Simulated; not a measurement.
Run report: ScOF, band-structure calculation (part 1 of 2)

System: ScOF (6 atoms in the cell).
Method: DFT, r2SCAN+rVV10, plane waves, PAW, no spin polarisation.

The structure was built on a prototype by a generator; it need not be a known phase. The geometry comes from this level: r2scan-rvv10.

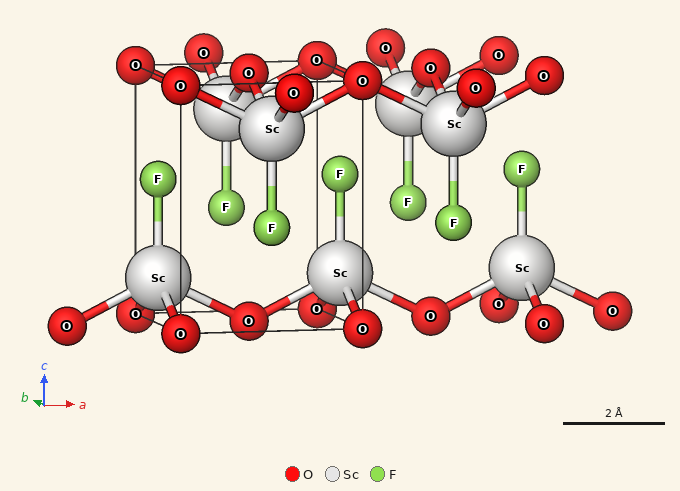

The structure as given in the input (ball-and-stick view of the cell of the calculation, repeated 2 × 1 × 1, seen slightly off an axis; bonded neighbours outside the cell are drawn too). An atom can appear more than once, as a periodic image.

### Key numbers

| quantity | value |
| --- | --- |
| outcome | converged |
| space group (tolerance 0.01 Å) | P4/nmm (129) |
| electrons treated | 48 |
| free energy | −7048.0547 eV |
| Fermi energy | 9.278 eV |
| gap on the k-point mesh | 5.04 eV |
| pressure | 0.00 GPa |
| largest force (length of the vector) | under 0.001 eV/Å |
| hardware | 2 threads of Intel Xeon (Sapphire Rapids), 16 GiB of memory available, shared host |
| wall time | 9.9 s (CPU time 19 s) |
| peak memory | 0.7 GiB |

### Input
```yaml
crystal:
  lattice:
    - [3.7239164634, 0.0, 0.0]
    - [0.0, 3.7239164634, 0.0]
    - [0.0, 0.0, 4.9616463174]
  atoms:
    - { symbol: O, position: [0.5, 0.5, 0.0] }
    - { symbol: O, position: [0.0, 0.0, 0.0] }
    - { symbol: Sc, position: [0.5, 0.0, 0.8155482785] }
    - { symbol: Sc, position: [0.0, 0.5, 0.1844517215] }
    - { symbol: F, position: [0.5, 0.0, 0.41751172] }
    - { symbol: F, position: [0.0, 0.5, 0.58248828] }
kpoints:
  mp_grid: { grid: [8, 8, 6] }
  band_path:
    path:
      - [0.0, 0.0, 0.0]
      - [0.0, 0.5, 0.0]
      - [0.5, 0.5, 0.0]
      - [0.0, 0.0, 0.5]
      - [0.0, 0.5, 0.5]
      - [0.5, 0.5, 0.5]
    npoints: 1
hamiltonian:
  xc: r2scan
  dispersion: rvv10
scf:
  occupations: { method: fermi_dirac, width: 0.03 }
  n_extra_bands: 5
output:
  forces: true
  stress: true
  eigenvalues: true
  write_density: true
  write_potential: true
  elf: true
  volumetric_format: npy
```

Launched with:
```bash
dft run input.yaml --threads 2 --pin off --max-ram 2211MiB --backend cpu --events-out ev --progress --plain --runs-dir out
```

### Log
```
scf.n_extra_bands = 5 over 24 filled bands (N_el = 48.0): the run solves 29 bands
Engine: dft, x86_64-unknown-linux-gnu
Pseudopotentials: kind: paw
Pseudopotential: O, paw, valence charge 6, recommended cutoff 500 eV (meta_gga), O.paw
Pseudopotential: Sc, paw, valence charge 11, recommended cutoff 500 eV (meta_gga), Sc.paw
Pseudopotential: F, paw, valence charge 7, recommended cutoff 500 eV (meta_gga), F.paw
Functional definition: r2SCAN+rVV10
  parameter k0 = 0.174
  parameter k1 = 0.065
  parameter a1 = 4.9479
  exchange = r2scan_x(k0 = k0, k1 = k1, a1 = a1)
  correlation = r2scan_c + rvv10(11.95, 0.0093)
Crystal: 6 atoms, lattice volume = 68.806 Å³
Basis set: ecut = 500 eV, 1787 PW (Γ), exchange–correlation on 128×128×180 points (64 copies of the dense FFT grid, shifted against one another)
Bands: 29, of which v1, the nominal top of the filled ones, is band 24 counted from 1 (23 counted from 0)
Symmetry: 16 space group operations
Space group: P4/nmm (ITA 129), of the structure as read, at distance tolerance 4.1e-5 Å
k-points: 60 of 384
Non-local potential: O, projectors of the file, l = 0: 2, l = 1: 2, l = 2: 1
Non-local potential: Sc, projectors of the file, l = 0: 3, l = 1: 2, l = 2: 3, l = 3: 1
Non-local potential: F, projectors of the file, l = 0: 2, l = 1: 2, l = 2: 1
PAW form: soft (Blöchl's): semilocal exchange-correlation on the pseudo side does not see the compensation charge
rVV10 density: all electrons in the spheres
PAW frozen core: O, regenerated for the run's functional (the file was generated under x = pbe(κ = 0.804, μ = 0.2195149727645171), c = pbe(β = 0.06672455060314922))
PAW frozen core: Sc, regenerated for the run's functional (the file was generated under x = pbe(κ = 0.804, μ = 0.2195149727645171), c = pbe(β = 0.06672455060314922))
PAW frozen core: F, regenerated for the run's functional (the file was generated under x = pbe(κ = 0.804, μ = 0.2195149727645171), c = pbe(β = 0.06672455060314922))
PAW one-centre angular grid: O, 302 points (default); XC on 160 Gauss nodes
PAW one-centre angular grid: Sc, 590 points (default); XC on 160 Gauss nodes
PAW one-centre angular grid: F, 302 points (default); XC on 160 Gauss nodes
Initial density: superposition of atomic densities (neutral atoms: chi_scale 0, normalization atom), corrected by the library's trained network
Initial wavefunctions: pseudopotential atomic-orbital guess
Functional: x = r2scan, c = r2scan + rvv10(b = 11.95, C = 0.0093); τ floored in thin density (d = 2e-4 eV/Å³)
SCF iter   1: F=—  HF=-7047.938057 eV  |F-HF|=—  |Δ(HF+E_count)|=         —  Δρ=1.45e-2  dr2=1.56e-1  dr2_τ=2.54e-1  ethr=1.77e-3  ⟨swp⟩=5.1  Hψ=7039  notcnv=0
preconditioner: auto → Resta (q_TF=auto, 2.569 Å⁻¹)  ε∞=3.5  [insulator: Δε(μ)=5.377 eV  Ē_g=18.662 eV  σ=0.030 eV  W_gap=1.00  n_scr=20 (ndim 8)  ℏωp=29.7 eV  f_vac=0.034  D(μ)=0.00/eV (n_scr^D=0)  ε∞_Penn≈3.5]
SCF iter   2: F=—  HF=-7048.056282 eV  |F-HF|=—  |Δ(HF+E_count)|=   1.18e-1  Δρ=6.05e-3  dr2=1.10e-2  dr2_τ=4.50e-3  ethr=3.26e-4  ⟨swp⟩=2.4  Hψ=3343  notcnv=0  defer=60
SCF iter   3: F=—  HF=-7048.054870 eV  |F-HF|=—  |Δ(HF+E_count)|=   1.41e-3  Δρ=2.36e-3  dr2=2.35e-3  dr2_τ=3.10e-4  ethr=2.30e-5  ⟨swp⟩=2.8  Hψ=3283  notcnv=0  defer=60
SCF iter   4: F=—  HF=-7048.054702 eV  |F-HF|=—  |Δ(HF+E_count)|=   1.68e-4  Δρ=5.26e-4  dr2=1.27e-4  dr2_τ=2.91e-5  ethr=4.90e-6  ⟨swp⟩=2.9  Hψ=3328  notcnv=0  defer=60
SCF iter   5: F=—  HF=-7048.054731 eV  |F-HF|=—  |Δ(HF+E_count)|=   2.82e-5  Δρ=2.17e-4  dr2=2.23e-5  dr2_τ=2.73e-6  ethr=2.64e-7  ⟨swp⟩=2.3  Hψ=2671  notcnv=0  defer=60
SCF iter   6: F=—  HF=-7048.054728 eV  |F-HF|=—  |Δ(HF+E_count)|=   2.37e-6  Δρ=5.64e-5  dr2=2.01e-6  dr2_τ=1.85e-7  ethr=4.65e-8  ⟨swp⟩=2.0  Hψ=2650  notcnv=0  defer=60
SCF iter   7: F=—  HF=-7048.054728 eV  |F-HF|=—  |Δ(HF+E_count)|=   2.38e-7  Δρ=1.85e-5  dr2=2.79e-7  dr2_τ=1.56e-8  ethr=4.20e-9  ⟨swp⟩=2.0  Hψ=2734  notcnv=0  defer=60
SCF iter   8: F=-7048.054728 eV  HF=-7048.054728 eV  |F-HF|=1.89e-9  |Δ(HF+E_count)|=   2.37e-8  Δρ=2.76e-6  dr2=4.87e-9  dr2_τ=5.21e-10  ethr=2.08e-10  ⟨swp⟩=11.9  Hψ=11041  notcnv=0
SCF 1 converged in 8 iterations: F = -7048.054728 eV  dr2 = 4.87e-9
  greatest PAW one-centre occupation: 0.998 electrons in one spin orbital (limit 2), on the Sc atom at site 3 (counted from 0), in its partial waves of l = 0
```

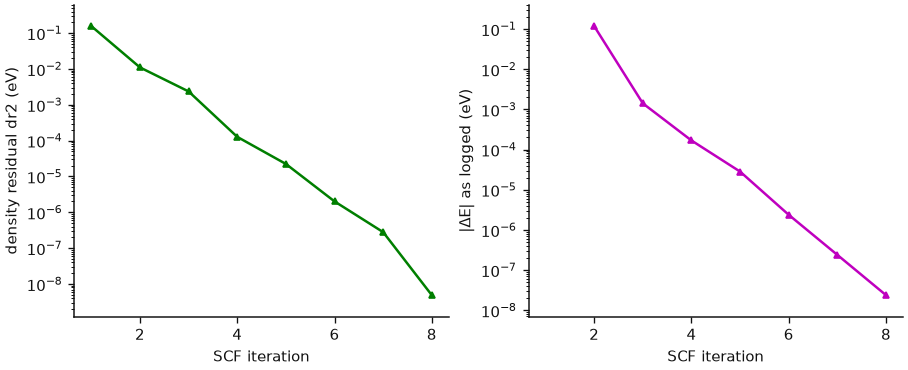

Convergence of the self-consistent field: density residual dr2 and size of the energy change against the SCF iteration. The residual falls at every step.

```
NSCF: frozen V_eff on 6 k-points
SCF converged after 8 iterations
Free energy (F): -7048.054728 eV
Harris-Foulkes:  -7048.054728 eV  (|F-HF|=1.89e-9)
Internal energy: -7048.054728 eV  (E = F + TS)
E sigma→0 (E₀):  -7048.054728 eV
Fermi energy:    9.277895 eV
--- Per-component energies (eV) ---
  E_band       = -399.910348
  E_kinetic    = 1299.101205
  E_local      = -3215.250816  (includes V_loc(G=0)·N_el)
  E_nonlocal   = 394.274129
  E_hartree    = 1129.136256
  E_xc         = -509.494631
  E_vxc        = -735.197585  (∫ρ·V_xc dr)
  E_paw        = -2651.291040  (= ΣΔE_a)
  E_vpaw       = -450.948970  (= ΣTr[D̂ρ^β])
  E_aug_tail   = 0.002880  (compensation charges beyond the density's cutoff)
  E_vtau       = 49.835258  (kinetic-family band-sum trace: ∫τ·v_τ [+ j·A + Jᵃ·Aᵃ] dr)
  E_ewald      = -3493.929062
  E_core_change = -0.603649  (= ΣΔE_core)
  E_smearing   = -0.000000  (= −TS)
  E_closure    = 0.000000  (closes the sum)
  Σ components = -7048.054728   (vs F -7048.054728, Δ=0.00e0)
--- Forces (eV/Å), atoms counted from 1 ---
  atom   1  O      0.00000000     0.00000000    -0.00000000
  atom   2  O      0.00000000     0.00000000     0.00000000
  atom   3  Sc     0.00000000     0.00000000    -0.00004442
  atom   4  Sc     0.00000000     0.00000000     0.00004442
  atom   5  F      0.00000000     0.00000000     0.00001231
  atom   6  F      0.00000000     0.00000000    -0.00001231
  max |Σ_I F_I| component: 6.78e-21 eV/Å
--- Stress (GPa, compression-positive) ---
        0.002257       0.000000       0.000000
        0.000000       0.002257       0.000000
        0.000000       0.000000       0.003502
  P = ⅓ Tr σ = 0.0027 GPa (0.027 kbar)
--- Band table (eV; the first three rows and the last of 60) ---
  k-point 0: bands = ["-42.0812", "-42.0112", "-20.2017", "-19.8176", "-19.7709", "-19.7709", "-19.5877", "-19.5877", "-15.6220", "-15.1686", "-10.3222", "-9.8136", "3.0162", "3.4938", "3.4938", "3.7779", "3.8158", "3.8158", "4.8604", "4.8916", "4.9298", "4.9298", "6.4566", "6.4566", "11.7680", "13.2485", "13.3305", "13.5273", "14.2501"]
  k-point 1: bands = ["-42.0804", "-42.0118", "-20.1921", "-19.8516", "-19.7692", "-19.7692", "-19.5894", "-19.5894", "-15.5785", "-15.1534", "-10.3468", "-9.8130", "2.8916", "3.4652", "3.4652", "3.6818", "3.7533", "3.7533", "4.8405", "4.9876", "5.0120", "5.0120", "6.4991", "6.4991", "11.7900", "13.2998", "13.3629", "13.6402", "14.2763"]
  k-point 2: bands = ["-42.0789", "-42.0132", "-20.1635", "-19.9282", "-19.7656", "-19.7656", "-19.5928", "-19.5928", "-15.4913", "-15.1232", "-10.3970", "-9.8119", "2.6629", "3.4102", "3.4102", "3.5254", "3.6476", "3.6476", "4.8013", "5.1248", "5.1573", "5.1573", "6.5824", "6.5824", "11.8369", "13.2357", "13.6697", "13.8900", "14.3609"]
  k-point 59: bands = ["-42.0333", "-42.0333", "-20.1043", "-20.1043", "-19.9899", "-19.9899", "-19.6231", "-19.6231", "-15.2579", "-15.2579", "-9.5004", "-9.5004", "2.3862", "2.3862", "2.6223", "2.6223", "4.6364", "4.6364", "5.0787", "5.0787", "5.9712", "5.9712", "6.1874", "6.1874", "12.6731", "12.6731", "12.9355", "12.9355", "13.2880"]
```

### File bands.tsv
```
# k_distance	band_0	band_1	band_2	band_3	band_4	band_5	band_6	band_7	band_8	band_9	band_10	band_11	band_12	band_13	band_14	band_15	band_16	band_17	band_18	band_19	band_20	band_21	band_22	band_23	band_24	band_25	band_26	band_27	band_28
# fermi_ev = 9.277895
# lock_threshold_ev = 1e-6
# [0, 0, 0] at k_distance = 0.000000
# [0, 0.5, 0] at k_distance = 0.843626
# [0.5, 0.5, 0] at k_distance = 1.687252
# [0, 0, 0.5] at k_distance = 3.037926
# [0, 0.5, 0.5] at k_distance = 3.881552
# [0.5, 0.5, 0.5] at k_distance = 4.725178
# levels_relative_to = fermi_ev
# free_energy_ev = -7048.054728
# largest_residual_norms_ev = 8.046e-4 9.903e-4 7.459e-4 8.661e-4 7.046e-4 8.711e-4 7.176e-4 7.963e-4 9.160e-4 1.029e-3 2.630e-4 4.040e-4 6.956e-4 9.113e-4 7.932e-4 7.685e-4 6.567e-4 7.776e-4 4.385e-4 5.142e-4 4.529e-4 6.225e-4 1.155e-3 1.134e-3 1.001e-3 1.212e-3 9.035e-4 3.390e-3 1.012e-3
0.000000	-51.359059	-51.289072	-29.479592	-29.095476	-29.048830	-29.048830	-28.865610	-28.865610	-24.899860	-24.446504	-19.600089	-19.091488	-6.261658	-5.784065	-5.784065	-5.500020	-5.462124	-5.462124	-4.417470	-4.386307	-4.348136	-4.348136	-2.821301	-2.821301	2.490081	3.970571	4.052584	4.249447	4.972217
0.843626	-51.317726	-51.317726	-29.352926	-29.352926	-29.071489	-29.071489	-28.950641	-28.950641	-24.622023	-24.622023	-19.081371	-19.081371	-6.034541	-6.034541	-5.288814	-5.288814	-5.179906	-5.179906	-4.514154	-4.514154	-4.435926	-4.435926	-3.620871	-3.620871	3.366053	3.366053	3.906007	3.906007	4.074667
1.687252	-51.311346	-51.311346	-29.392656	-29.392656	-29.231712	-29.231712	-28.890271	-28.890271	-24.616272	-24.616272	-18.775162	-18.775162	-6.463223	-6.463223	-6.201373	-6.201373	-5.105747	-5.105747	-4.612834	-4.612834	-3.309186	-3.309186	-2.915239	-2.915239	3.228816	3.228816	3.473918	3.473918	3.794751
```
